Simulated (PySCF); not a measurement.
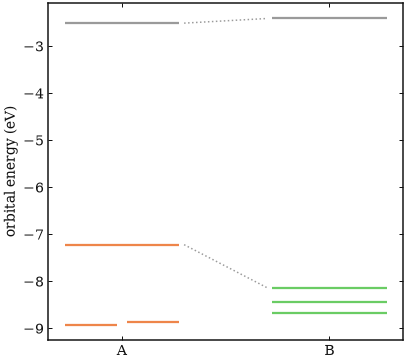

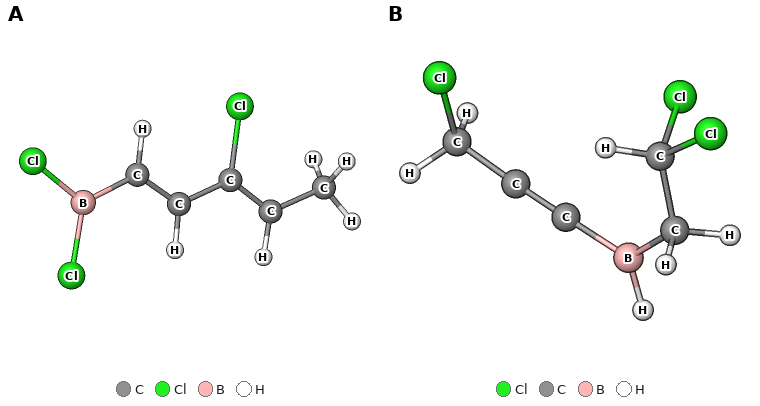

Related molecules: A is C₅H₆BCl₃, SMILES C/C=C(Cl)/C=C/B(Cl)Cl; B is C₅H₆BCl₃, SMILES ClCC#CBCC(Cl)Cl. Frontier orbital energies, PBE0/def2-SVPD in PySCF 2.14.0, at a GFN2-xTB geometry (no frequency check); drawn are at most three filled levels and, in grey, the LUMO with any level within 0.03 eV of it; dotted lines join the HOMOs and the LUMOs.

### What does the change do to the frontier levels?

From A to B the HOMO falls by 0.92 eV and the LUMO rises by 0.10 eV, so the separation goes from 4.71 to 5.72 eV.

Caveats, for all or some of the runs: one conformer of a flexible molecule; the tight-binding geometry is rougher than a DFT one and adds to the error.

Of two timed runs behind this (TDDFT PBE0/def2-SVPD; inputs of 15 atoms), the shorter took 67 s of wall time and the longer 85 s, on one thread of Arm Neoverse V1. The hosts were shared, so the times are rough.
